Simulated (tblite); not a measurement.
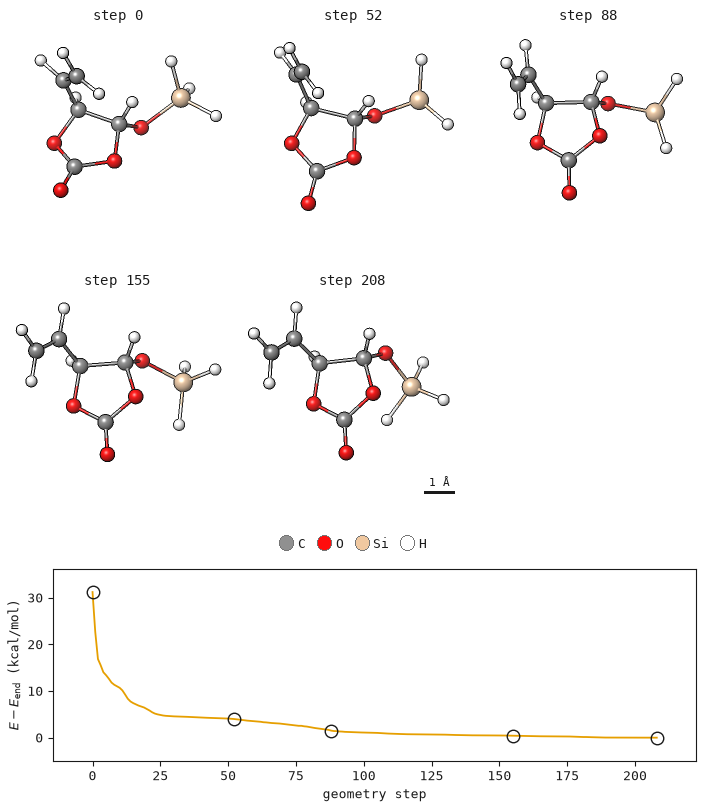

Frames of a relaxation of C$_{5}$H$_{8}$O$_{4}$Si, marked on the history of the run. The picture is a ball-and-stick view, seen at a tilt.

These are results of tblite 0.8.0, GFN2-xTB geometry optimisation, gas phase, not measurements. 

Q: What happens along the run?

A: An H atom moves most after the best rigid fit: 2.88 Å. By element the largest moves are H 2.88 Å, O 1.80 Å, C 1.43 Å, Si 0.91 Å. Among the contacts that change: C–O 1.271 → 1.183 Å, C–O 1.401 → 1.336 Å, C–C 1.501 → 1.557 Å, O–Si 1.698 → 1.647 Å. Bond angles that change, for instance: C–O–Si 112.6° → 126.1°, O–Si–H 106.8° → 96.0°, H–Si–H 107.2° → 115.1°. Groups turn about C–O by about 140°, C–C by about 85°, O–Si by about 30°. Over 208 geometry steps the energy falls by 31.2 kcal/mol. The run took 1.4 s on 1 thread of Arm Neoverse V2, with other jobs on the host. From step 0 to 52: an O atom moves most (0.95 Å), energy −27.2 kcal/mol. From step 52 to 88: an H atom moves most (1.32 Å), energy −2.50 kcal/mol. From step 88 to 155: an H atom moves most (0.98 Å), energy −1.09 kcal/mol. From step 155 to 208: an H atom moves most (0.93 Å), energy −0.42 kcal/mol.
